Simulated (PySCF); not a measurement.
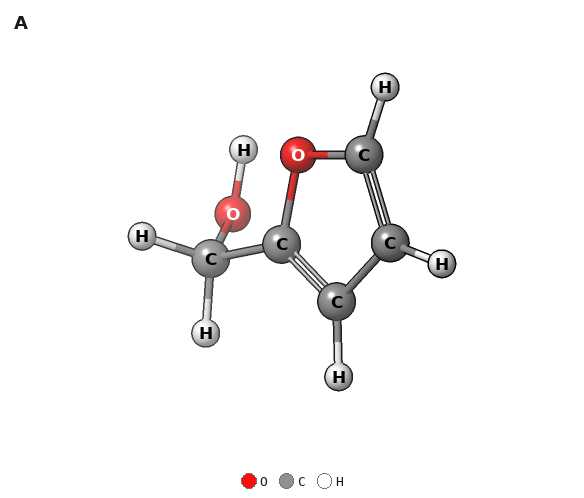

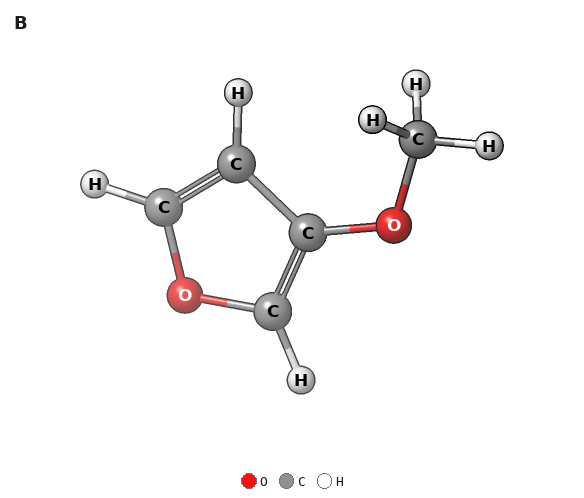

Distant atoms are faded towards the background colour. The geometry was computed by an optimisation with PBE0-D3(BJ)/def2-SVP. No frequency run is at hand to confirm it as a minimum.

How are A and B related: the same structure turned, mirror images, conformers, diastereomers or constitutional isomers?

Answer. They are constitutional isomers of C5H6O2: A is OCc1ccco1, B is COc1ccoc1

Of two timed runs behind this (PBE0-D3(BJ)/def2-SVP geometry optimisation; inputs of 13 atoms), the shorter took 36 s of wall time and the longer 69 s, on one thread (processor not recorded).
